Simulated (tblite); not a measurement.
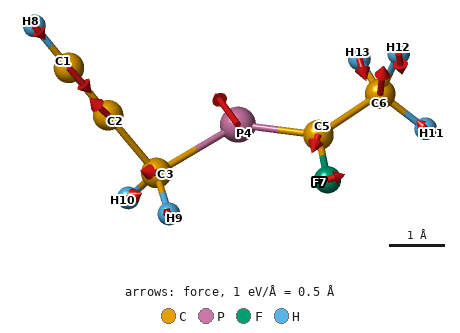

Starting geometry of C5H6FP with the computed forces as red arrows. The picture is a ball-and-stick view, seen at a tilt.

Level of theory: GFN2-xTB geometry optimisation, gas phase in tblite 0.8.0. 

Q: What follows when this structure is relaxed?

A: It isn't relaxed: the largest force vector, on P4, is 2.45 eV/Å. The final displacements have little in common with the starting forces (cosine between the two patterns 0.14). F7 moves most after the best rigid fit: 1.04 Å. By element the largest moves are F 1.04 Å, H 0.82 Å, P 0.70 Å, C 0.58 Å. Some distances before and after: C6–H12 1.129 → 1.091 Å, C2–C3 1.477 → 1.443 Å, C6–H13 1.113 → 1.087 Å, C3–H10 1.120 → 1.095 Å. Among the angles between lasting bonds that change: C3–P4–C5 121.2° → 100.4°, C6–C5–F7 122.1° → 113.0°, P4–C5–C6 116.7° → 124.8°. Groups turn about C3–P4 by about 35°. The energy falls by 56.6 kJ/mol in 122 geometry steps.

Time and hardware: the GFN2-xTB geometry optimisation behind this (13 atoms in its input) needed 1 s of wall time on one thread of Arm Neoverse N1, with a peak memory of 0.18 GiB. The host was shared with other jobs, which can slow a run.
